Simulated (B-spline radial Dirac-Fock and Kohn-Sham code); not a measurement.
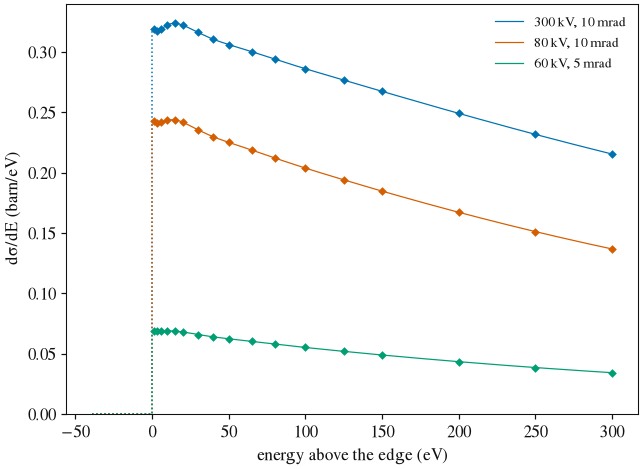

Fig. 1. Energy-differential cross section of an inner-shell edge in electron energy loss, for the beam voltage and collection angle in the key. The figure is for neutral Ac, N2 (4p1/2) edge at 1080.0 eV. The calculation used the first Born approximation on oscillator strengths in a Dirac–Hartree–Slater potential with a Latter tail, continuum alone (no white lines or fine structure) (a B-spline radial code).

What can be read from it?

The spectrum shows a delayed maximum about 15 eV above the edge: 0.32 b/eV just above threshold, 0.32 b/eV at most and 0.22 b/eV 300 eV higher, for 300 kV, 10 mrad. Integrated over the first 100 eV that is 30.6 b. For 80 kV, 10 mrad the peak is 0.24 b/eV. For 60 kV, 5 mrad the peak is 0.069 b/eV.
